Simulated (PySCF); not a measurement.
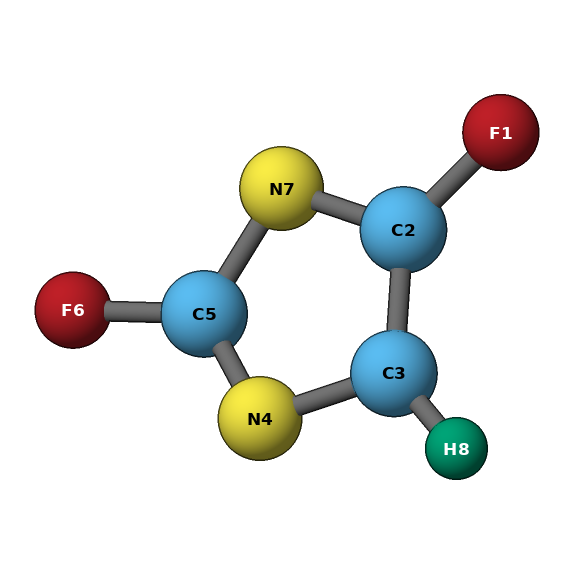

The questions are on isotropic NMR shieldings of the F atoms. The species has charge −1 and is a spin singlet. Geometry: a frame of a GFN2-xTB molecular-dynamics simulation, not a minimum. Level of theory: GIAO PBE0/pcSseg-1 NMR shielding, non-relativistic, gas phase (PySCF 2.14.0).

Give the isotropic NMR shieldings of the F atoms atom by atom.

```
atom  σ (ppm)
  F1    327.3
  F6    307.4
```

Run time: the PBE0/pcSseg-1 NMR shielding run behind this (8 atoms in its input) took 9.6 s of wall time on one thread of Arm Neoverse V1, with a peak memory of 0.55 GiB. The host was shared, so the time is rough.
